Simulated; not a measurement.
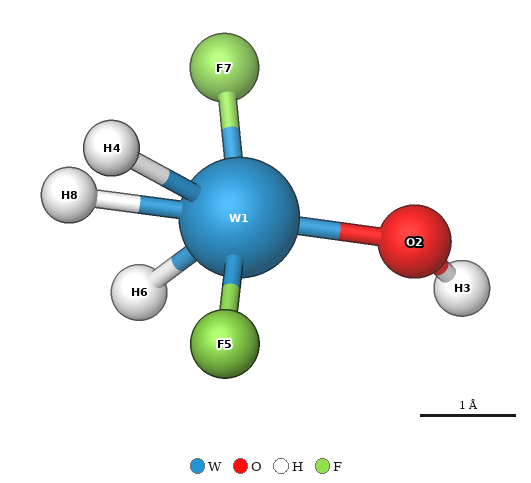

Figure 1. The starting structure (ball-and-stick view, seen at a tilt; atoms are numbered from 1 in the order of the input). Sticks mark near contacts.

**Molecular dynamics, with input and output: WH4OF2 (part 1 of 5)**

System: WH4OF2.
Method: RKS PBE0/def2-SVP.

It belongs to a series of runs on one base structure; here: dynamics from the start. Figures and captions count atoms from 1; the log counts them from 0 in places.

## Input file
```yaml
crystal:
  periodic: [false, false, false]
  atoms:
    - { symbol: W, position_ang: [0.00874, -0.031491, 0.344762] }
    - { symbol: O, position_ang: [-0.320873, -0.107479, 2.207755] }
    - { symbol: H, position_ang: [-1.118695, -0.147947, 2.746121] }
    - { symbol: H, position_ang: [1.147234, 0.036977, -1.059566] }
    - { symbol: F, position_ang: [0.174023, 1.801472, 0.245578] }
    - { symbol: H, position_ang: [-1.345578, -0.020909, -0.641547] }
    - { symbol: F, position_ang: [0.239844, -1.846122, 0.116381] }
    - { symbol: H, position_ang: [0.305806, 0.034099, -1.462384] }
basis:
  gaussian: { orbitals: def2-SVP }
hamiltonian:
  xc: pbe0
md:
  timestep: 0.5
  n_steps: 150
  ensemble: nve
  temperature: 200.0
  initial_velocities: maxwell_boltzmann
  seed: 842402
```

Hardware: 1 thread of Arm Neoverse V2, 24 GiB of memory available, shared host.

Launch command:
```bash
dft run input.yaml --threads 1 --pin off --max-ram 2048MiB --backend cpu --events-out ev --progress --plain --runs-dir out
```

## Log
```
Engine: dft, aarch64-unknown-linux-gnu
Functional definition: PBE0
  parameter a = 0.25
  parameter kappa = 0.804
  parameter beta = 0.06672455060314922
  exchange = (1 - a)*pbe_x(kappa = kappa, mu = beta*pi^2/3) + a*exact_x
  correlation = pbe_c(beta = beta)
990 factors; integrals over basis functions are off by at most 3.1e-4 eV
mean field evaluation 1: about -9353.7336 eV, gradient 6.0e1 eV
mean field evaluation 2: about -9315.8689 eV, gradient 1.5e2 eV
mean field evaluation 4: about -9359.7248 eV, gradient 8.7e0 eV
mean field evaluation 8: about -9359.9109 eV, gradient 3.5e-1 eV
mean field evaluation 16: about -9359.9112 eV, gradient 5.1e-5 eV
mean field -9359.91119324 eV, -343.9703919758 hartree, gradient 5.1e-5 eV, S^2 0.000000; 0 other end points of the search recorded, 0 dependent functions left out
the calculation of the forces begins
reference -9359.91124381 eV, -343.9703938345 hartree; 22, 22 occupied and 72, 72 virtual orbitals, 990 factors
md step     0: t =     0.00 fs  T =   200.0 K  F+E_penalty+E_count = -9359.91119324 eV  E_kin = 0.155112 eV  conserved = -9359.75608124 eV  (30 SCF iters)
these checks for a lower state are left out or cut short: starts, cluster_reference, orbital_swaps, neighbouring_geometries, increment
990 factors; integrals over basis functions are off by at most 3.1e-4 eV
mean field -9359.90947701 eV, -343.9703289055 hartree, gradient 2.0e-5 eV, S^2 0.000000; 0 other end points of the search recorded, 0 dependent functions left out
the calculation of the forces begins
reference -9359.90952759 eV, -343.9703307643 hartree; 22, 22 occupied and 72, 72 virtual orbitals, 990 factors
md step     1: t =     0.50 fs  T =   197.8 K  F+E_penalty+E_count = -9359.90947701 eV  E_kin = 0.153431 eV  conserved = -9359.75604593 eV  (37 SCF iters)
[... from here on the SCF iterations and repeated set-up lines of each step are left out, up to the last step ...]
md step     2: t =     1.00 fs  T =   191.9 K  F+E_penalty+E_count = -9359.90482322 eV  E_kin = 0.148859 eV  conserved = -9359.75596383 eV  (37 SCF iters)
md step     3: t =     1.50 fs  T =   183.9 K  F+E_penalty+E_count = -9359.89849879 eV  E_kin = 0.142626 eV  conserved = -9359.75587290 eV  (37 SCF iters)
md step     4: t =     2.00 fs  T =   175.5 K  F+E_penalty+E_count = -9359.89192055 eV  E_kin = 0.136112 eV  conserved = -9359.75580905 eV  (37 SCF iters)
md step     5: t =     2.50 fs  T =   168.0 K  F+E_penalty+E_count = -9359.88608677 eV  E_kin = 0.130293 eV  conserved = -9359.75579385 eV  (37 SCF iters)
md step     6: t =     3.00 fs  T =   161.7 K  F+E_penalty+E_count = -9359.88123395 eV  E_kin = 0.125406 eV  conserved = -9359.75582842 eV  (36 SCF iters)
md step     7: t =     3.50 fs  T =   155.9 K  F+E_penalty+E_count = -9359.87681739 eV  E_kin = 0.120924 eV  conserved = -9359.75589375 eV  (36 SCF iters)
md step     8: t =     4.00 fs  T =   149.4 K  F+E_penalty+E_count = -9359.87181593 eV  E_kin = 0.115860 eV  conserved = -9359.75595595 eV  (36 SCF iters)
md step     9: t =     4.50 fs  T =   140.9 K  F+E_penalty+E_count = -9359.86526905 eV  E_kin = 0.109291 eV  conserved = -9359.75597806 eV  (35 SCF iters)
md step    10: t =     5.00 fs  T =   130.1 K  F+E_penalty+E_count = -9359.85684828 eV  E_kin = 0.100910 eV  conserved = -9359.75593868 eV  (35 SCF iters)
md step    11: t =     5.50 fs  T =   117.8 K  F+E_penalty+E_count = -9359.84717728 eV  E_kin = 0.091329 eV  conserved = -9359.75584815 eV  (35 SCF iters)
md step    12: t =     6.00 fs  T =   105.6 K  F+E_penalty+E_count = -9359.83765694 eV  E_kin = 0.081907 eV  conserved = -9359.75575003 eV  (35 SCF iters)
md step    13: t =     6.50 fs  T =    95.5 K  F+E_penalty+E_count = -9359.82979363 eV  E_kin = 0.074096 eV  conserved = -9359.75569777 eV  (35 SCF iters)
md step    14: t =     7.00 fs  T =    88.5 K  F+E_penalty+E_count = -9359.82439007 eV  E_kin = 0.068671 eV  conserved = -9359.75571877 eV  (35 SCF iters)
md step    15: t =     7.50 fs  T =    84.2 K  F+E_penalty+E_count = -9359.82113255 eV  E_kin = 0.065338 eV  conserved = -9359.75579460 eV  (35 SCF iters)
md step    16: t =     8.00 fs  T =    81.2 K  F+E_penalty+E_count = -9359.81886624 eV  E_kin = 0.062992 eV  conserved = -9359.75587467 eV  (33 SCF iters)
md step    17: t =     8.50 fs  T =    77.9 K  F+E_penalty+E_count = -9359.81635429 eV  E_kin = 0.060442 eV  conserved = -9359.75591209 eV  (36 SCF iters)
md step    18: t =     9.00 fs  T =    73.6 K  F+E_penalty+E_count = -9359.81299902 eV  E_kin = 0.057109 eV  conserved = -9359.75589009 eV  (37 SCF iters)
md step    19: t =     9.50 fs  T =    68.7 K  F+E_penalty+E_count = -9359.80911559 eV  E_kin = 0.053291 eV  conserved = -9359.75582505 eV  (37 SCF iters)
md step    20: t =    10.00 fs  T =    64.4 K  F+E_penalty+E_count = -9359.80569496 eV  E_kin = 0.049943 eV  conserved = -9359.75575166 eV  (37 SCF iters)
md step    21: t =    10.50 fs  T =    62.1 K  F+E_penalty+E_count = -9359.80387094 eV  E_kin = 0.048166 eV  conserved = -9359.75570448 eV  (37 SCF iters)
md step    22: t =    11.00 fs  T =    62.8 K  F+E_penalty+E_count = -9359.80437644 eV  E_kin = 0.048672 eV  conserved = -9359.75570489 eV  (37 SCF iters)
md step    23: t =    11.50 fs  T =    66.3 K  F+E_penalty+E_count = -9359.80720283 eV  E_kin = 0.051448 eV  conserved = -9359.75575493 eV  (38 SCF iters)
md step    24: t =    12.00 fs  T =    71.9 K  F+E_penalty+E_count = -9359.81156680 eV  E_kin = 0.055730 eV  conserved = -9359.75583684 eV  (37 SCF iters)
md step    25: t =    12.50 fs  T =    77.7 K  F+E_penalty+E_count = -9359.81619464 eV  E_kin = 0.060277 eV  conserved = -9359.75591777 eV  (38 SCF iters)
md step    26: t =    13.00 fs  T =    82.4 K  F+E_penalty+E_count = -9359.81984150 eV  E_kin = 0.063881 eV  conserved = -9359.75596098 eV  (37 SCF iters)
md step    27: t =    13.50 fs  T =    85.0 K  F+E_penalty+E_count = -9359.82186007 eV  E_kin = 0.065916 eV  conserved = -9359.75594363 eV  (37 SCF iters)
md step    28: t =    14.00 fs  T =    86.0 K  F+E_penalty+E_count = -9359.82254367 eV  E_kin = 0.066671 eV  conserved = -9359.75587281 eV  (36 SCF iters)
md step    29: t =    14.50 fs  T =    86.7 K  F+E_penalty+E_count = -9359.82299733 eV  E_kin = 0.067208 eV  conserved = -9359.75578903 eV  (37 SCF iters)
md step    30: t =    15.00 fs  T =    88.7 K  F+E_penalty+E_count = -9359.82450829 eV  E_kin = 0.068763 eV  conserved = -9359.75574528 eV  (37 SCF iters)
md step    31: t =    15.50 fs  T =    92.8 K  F+E_penalty+E_count = -9359.82774177 eV  E_kin = 0.071970 eV  conserved = -9359.75577196 eV  (37 SCF iters)
md step    32: t =    16.00 fs  T =    98.5 K  F+E_penalty+E_count = -9359.83228552 eV  E_kin = 0.076431 eV  conserved = -9359.75585441 eV  (36 SCF iters)
md step    33: t =    16.50 fs  T =   104.3 K  F+E_penalty+E_count = -9359.83686804 eV  E_kin = 0.080924 eV  conserved = -9359.75594434 eV  (37 SCF iters)
md step    34: t =    17.00 fs  T =   108.4 K  F+E_penalty+E_count = -9359.84008972 eV  E_kin = 0.084096 eV  conserved = -9359.75599324 eV  (33 SCF iters)
md step    35: t =    17.50 fs  T =   109.8 K  F+E_penalty+E_count = -9359.84116867 eV  E_kin = 0.085188 eV  conserved = -9359.75598072 eV  (37 SCF iters)
md step    36: t =    18.00 fs  T =   108.8 K  F+E_penalty+E_count = -9359.84027022 eV  E_kin = 0.084350 eV  conserved = -9359.75591975 eV  (37 SCF iters)
md step    37: t =    18.50 fs  T =   106.3 K  F+E_penalty+E_count = -9359.83832333 eV  E_kin = 0.082480 eV  conserved = -9359.75584323 eV  (36 SCF iters)
md step    38: t =    19.00 fs  T =   104.1 K  F+E_penalty+E_count = -9359.83651629 eV  E_kin = 0.080731 eV  conserved = -9359.75578574 eV  (36 SCF iters)
md step    39: t =    19.50 fs  T =   103.1 K  F+E_penalty+E_count = -9359.83575218 eV  E_kin = 0.079982 eV  conserved = -9359.75577014 eV  (37 SCF iters)
md step    40: t =    20.00 fs  T =   103.8 K  F+E_penalty+E_count = -9359.83628271 eV  E_kin = 0.080482 eV  conserved = -9359.75580103 eV  (37 SCF iters)
md step    41: t =    20.50 fs  T =   105.4 K  F+E_penalty+E_count = -9359.83763210 eV  E_kin = 0.081768 eV  conserved = -9359.75586375 eV  (38 SCF iters)
md step    42: t =    21.00 fs  T =   106.9 K  F+E_penalty+E_count = -9359.83882918 eV  E_kin = 0.082900 eV  conserved = -9359.75592880 eV  (37 SCF iters)
md step    43: t =    21.50 fs  T =   106.9 K  F+E_penalty+E_count = -9359.83887681 eV  E_kin = 0.082916 eV  conserved = -9359.75596091 eV  (38 SCF iters)
md step    44: t =    22.00 fs  T =   104.9 K  F+E_penalty+E_count = -9359.83729551 eV  E_kin = 0.081359 eV  conserved = -9359.75593675 eV  (38 SCF iters)
md step    45: t =    22.50 fs  T =   101.4 K  F+E_penalty+E_count = -9359.83447957 eV  E_kin = 0.078619 eV  conserved = -9359.75586020 eV  (38 SCF iters)
md step    46: t =    23.00 fs  T =    97.8 K  F+E_penalty+E_count = -9359.83161828 eV  E_kin = 0.075850 eV  conserved = -9359.75576862 eV  (38 SCF iters)
md step    47: t =    23.50 fs  T =    95.9 K  F+E_penalty+E_count = -9359.83011515 eV  E_kin = 0.074400 eV  conserved = -9359.75571514 eV  (38 SCF iters)
md step    48: t =    24.00 fs  T =    96.8 K  F+E_penalty+E_count = -9359.83078263 eV  E_kin = 0.075048 eV  conserved = -9359.75573440 eV  (38 SCF iters)
md step    49: t =    24.50 fs  T =    99.9 K  F+E_penalty+E_count = -9359.83332375 eV  E_kin = 0.077507 eV  conserved = -9359.75581681 eV  (38 SCF iters)
md step    50: t =    25.00 fs  T =   103.9 K  F+E_penalty+E_count = -9359.83647475 eV  E_kin = 0.080559 eV  conserved = -9359.75591570 eV  (38 SCF iters)
md step    51: t =    25.50 fs  T =   106.7 K  F+E_penalty+E_count = -9359.83871523 eV  E_kin = 0.082737 eV  conserved = -9359.75597815 eV  (38 SCF iters)
md step    52: t =    26.00 fs  T =   107.1 K  F+E_penalty+E_count = -9359.83907404 eV  E_kin = 0.083097 eV  conserved = -9359.75597738 eV  (32 SCF iters)
md step    53: t =    26.50 fs  T =   105.3 K  F+E_penalty+E_count = -9359.83755498 eV  E_kin = 0.081634 eV  conserved = -9359.75592086 eV  (36 SCF iters)
md step    54: t =    27.00 fs  T =   102.1 K  F+E_penalty+E_count = -9359.83503013 eV  E_kin = 0.079190 eV  conserved = -9359.75584063 eV  (37 SCF iters)
md step    55: t =    27.50 fs  T =    99.3 K  F+E_penalty+E_count = -9359.83275223 eV  E_kin = 0.076978 eV  conserved = -9359.75577387 eV  (37 SCF iters)
md step    56: t =    28.00 fs  T =    98.0 K  F+E_penalty+E_count = -9359.83177150 eV  E_kin = 0.076023 eV  conserved = -9359.75574845 eV  (37 SCF iters)
md step    57: t =    28.50 fs  T =    98.9 K  F+E_penalty+E_count = -9359.83249415 eV  E_kin = 0.076720 eV  conserved = -9359.75577377 eV  (39 SCF iters)
md step    58: t =    29.00 fs  T =   101.5 K  F+E_penalty+E_count = -9359.83452473 eV  E_kin = 0.078685 eV  conserved = -9359.75583989 eV  (37 SCF iters)
md step    59: t =    29.50 fs  T =   104.3 K  F+E_penalty+E_count = -9359.83682863 eV  E_kin = 0.080910 eV  conserved = -9359.75591892 eV  (39 SCF iters)
md step    60: t =    30.00 fs  T =   106.0 K  F+E_penalty+E_count = -9359.83817328 eV  E_kin = 0.082198 eV  conserved = -9359.75597502 eV  (39 SCF iters)
md step    61: t =    30.50 fs  T =   105.4 K  F+E_penalty+E_count = -9359.83769530 eV  E_kin = 0.081717 eV  conserved = -9359.75597847 eV  (39 SCF iters)
md step    62: t =    31.00 fs  T =   102.4 K  F+E_penalty+E_count = -9359.83535044 eV  E_kin = 0.079425 eV  conserved = -9359.75592508 eV  (39 SCF iters)
md step    63: t =    31.50 fs  T =    98.2 K  F+E_penalty+E_count = -9359.83196674 eV  E_kin = 0.076123 eV  conserved = -9359.75584389 eV  (39 SCF iters)
md step    64: t =    32.00 fs  T =    94.1 K  F+E_penalty+E_count = -9359.82878539 eV  E_kin = 0.073000 eV  conserved = -9359.75578574 eV  (39 SCF iters)
md step    65: t =    32.50 fs  T =    91.4 K  F+E_penalty+E_count = -9359.82669193 eV  E_kin = 0.070902 eV  conserved = -9359.75578982 eV  (39 SCF iters)
md step    66: t =    33.00 fs  T =    90.0 K  F+E_penalty+E_count = -9359.82562909 eV  E_kin = 0.069774 eV  conserved = -9359.75585500 eV  (39 SCF iters)
md step    67: t =    33.50 fs  T =    88.5 K  F+E_penalty+E_count = -9359.82461397 eV  E_kin = 0.068674 eV  conserved = -9359.75594021 eV  (39 SCF iters)
md step    68: t =    34.00 fs  T =    85.6 K  F+E_penalty+E_count = -9359.82235547 eV  E_kin = 0.066362 eV  conserved = -9359.75599337 eV  (39 SCF iters)
md step    69: t =    34.50 fs  T =    80.0 K  F+E_penalty+E_count = -9359.81804358 eV  E_kin = 0.062059 eV  conserved = -9359.75598455 eV  (33 SCF iters)
md step    70: t =    35.00 fs  T =    72.1 K  F+E_penalty+E_count = -9359.81181762 eV  E_kin = 0.055899 eV  conserved = -9359.75591848 eV  (39 SCF iters)
md step    71: t =    35.50 fs  T =    63.0 K  F+E_penalty+E_count = -9359.80470602 eV  E_kin = 0.048880 eV  conserved = -9359.75582591 eV  (39 SCF iters)
md step    72: t =    36.00 fs  T =    54.7 K  F+E_penalty+E_count = -9359.79815803 eV  E_kin = 0.042413 eV  conserved = -9359.75574524 eV  (39 SCF iters)
md step    73: t =    36.50 fs  T =    48.7 K  F+E_penalty+E_count = -9359.79344498 eV  E_kin = 0.037739 eV  conserved = -9359.75570596 eV  (38 SCF iters)
md step    74: t =    37.00 fs  T =    45.7 K  F+E_penalty+E_count = -9359.79118742 eV  E_kin = 0.035467 eV  conserved = -9359.75572048 eV  (38 SCF iters)
md step    75: t =    37.50 fs  T =    45.6 K  F+E_penalty+E_count = -9359.79115897 eV  E_kin = 0.035378 eV  conserved = -9359.75578048 eV  (37 SCF iters)
md step    76: t =    38.00 fs  T =    47.1 K  F+E_penalty+E_count = -9359.79242194 eV  E_kin = 0.036563 eV  conserved = -9359.75585901 eV  (36 SCF iters)
md step    77: t =    38.50 fs  T =    48.8 K  F+E_penalty+E_count = -9359.79375630 eV  E_kin = 0.037837 eV  conserved = -9359.75591898 eV  (37 SCF iters)
md step    78: t =    39.00 fs  T =    49.4 K  F+E_penalty+E_count = -9359.79424173 eV  E_kin = 0.038313 eV  conserved = -9359.75592841 eV  (36 SCF iters)
md step    79: t =    39.50 fs  T =    48.8 K  F+E_penalty+E_count = -9359.79374752 eV  E_kin = 0.037869 eV  conserved = -9359.75587899 eV  (38 SCF iters)
md step    80: t =    40.00 fs  T =    48.0 K  F+E_penalty+E_count = -9359.79304492 eV  E_kin = 0.037248 eV  conserved = -9359.75579708 eV  (38 SCF iters)
md step    81: t =    40.50 fs  T =    48.6 K  F+E_penalty+E_count = -9359.79338974 eV  E_kin = 0.037656 eV  conserved = -9359.75573358 eV  (37 SCF iters)
md step    82: t =    41.00 fs  T =    51.6 K  F+E_penalty+E_count = -9359.79574512 eV  E_kin = 0.040013 eV  conserved = -9359.75573220 eV  (37 SCF iters)
md step    83: t =    41.50 fs  T =    57.2 K  F+E_penalty+E_count = -9359.80012419 eV  E_kin = 0.044326 eV  conserved = -9359.75579770 eV  (37 SCF iters)
md step    84: t =    42.00 fs  T =    64.0 K  F+E_penalty+E_count = -9359.80551804 eV  E_kin = 0.049626 eV  conserved = -9359.75589208 eV  (37 SCF iters)
md step    85: t =    42.50 fs  T =    70.3 K  F+E_penalty+E_count = -9359.81046628 eV  E_kin = 0.054504 eV  conserved = -9359.75596205 eV  (37 SCF iters)
md step    86: t =    43.00 fs  T =    74.7 K  F+E_penalty+E_count = -9359.81386929 eV  E_kin = 0.057896 eV  conserved = -9359.75597297 eV  (37 SCF iters)
md step    87: t =    43.50 fs  T =    76.9 K  F+E_penalty+E_count = -9359.81552930 eV  E_kin = 0.059604 eV  conserved = -9359.75592501 eV  (33 SCF iters)
md step    88: t =    44.00 fs  T =    77.8 K  F+E_penalty+E_count = -9359.81616527 eV  E_kin = 0.060319 eV  conserved = -9359.75584605 eV  (37 SCF iters)
md step    89: t =    44.50 fs  T =    78.9 K  F+E_penalty+E_count = -9359.81699257 eV  E_kin = 0.061219 eV  conserved = -9359.75577358 eV  (37 SCF iters)
md step    90: t =    45.00 fs  T =    81.7 K  F+E_penalty+E_count = -9359.81913847 eV  E_kin = 0.063400 eV  conserved = -9359.75573823 eV  (37 SCF iters)
md step    91: t =    45.50 fs  T =    86.9 K  F+E_penalty+E_count = -9359.82315541 eV  E_kin = 0.067401 eV  conserved = -9359.75575400 eV  (37 SCF iters)
md step    92: t =    46.00 fs  T =    94.1 K  F+E_penalty+E_count = -9359.82879573 eV  E_kin = 0.072981 eV  conserved = -9359.75581495 eV  (37 SCF iters)
md step    93: t =    46.50 fs  T =   102.1 K  F+E_penalty+E_count = -9359.83510777 eV  E_kin = 0.079211 eV  conserved = -9359.75589662 eV  (37 SCF iters)
md step    94: t =    47.00 fs  T =   109.4 K  F+E_penalty+E_count = -9359.84082508 eV  E_kin = 0.084862 eV  conserved = -9359.75596356 eV  (37 SCF iters)
md step    95: t =    47.50 fs  T =   114.7 K  F+E_penalty+E_count = -9359.84492303 eV  E_kin = 0.088940 eV  conserved = -9359.75598338 eV  (37 SCF iters)
md step    96: t =    48.00 fs  T =   117.6 K  F+E_penalty+E_count = -9359.84711485 eV  E_kin = 0.091170 eV  conserved = -9359.75594496 eV  (37 SCF iters)
md step    97: t =    48.50 fs  T =   118.8 K  F+E_penalty+E_count = -9359.84800905 eV  E_kin = 0.092139 eV  conserved = -9359.75587047 eV  (38 SCF iters)
md step    98: t =    49.00 fs  T =   119.8 K  F+E_penalty+E_count = -9359.84875761 eV  E_kin = 0.092950 eV  conserved = -9359.75580794 eV  (36 SCF iters)
md step    99: t =    49.50 fs  T =   121.9 K  F+E_penalty+E_count = -9359.85032426 eV  E_kin = 0.094523 eV  conserved = -9359.75580165 eV  (37 SCF iters)
md step   100: t =    50.00 fs  T =   125.0 K  F+E_penalty+E_count = -9359.85282039 eV  E_kin = 0.096961 eV  conserved = -9359.75585976 eV  (36 SCF iters)
md step   101: t =    50.50 fs  T =   128.2 K  F+E_penalty+E_count = -9359.85538537 eV  E_kin = 0.099438 eV  conserved = -9359.75594689 eV  (36 SCF iters)
md step   102: t =    51.00 fs  T =   129.9 K  F+E_penalty+E_count = -9359.85671799 eV  E_kin = 0.100709 eV  conserved = -9359.75600896 eV  (37 SCF iters)
```

Timing: the PBE0/def2-SVP dynamics run behind this (8 atoms in its input) took 10 min on one thread of Arm Neoverse V2. The machine was shared, so the time is rough. The program was a development build.
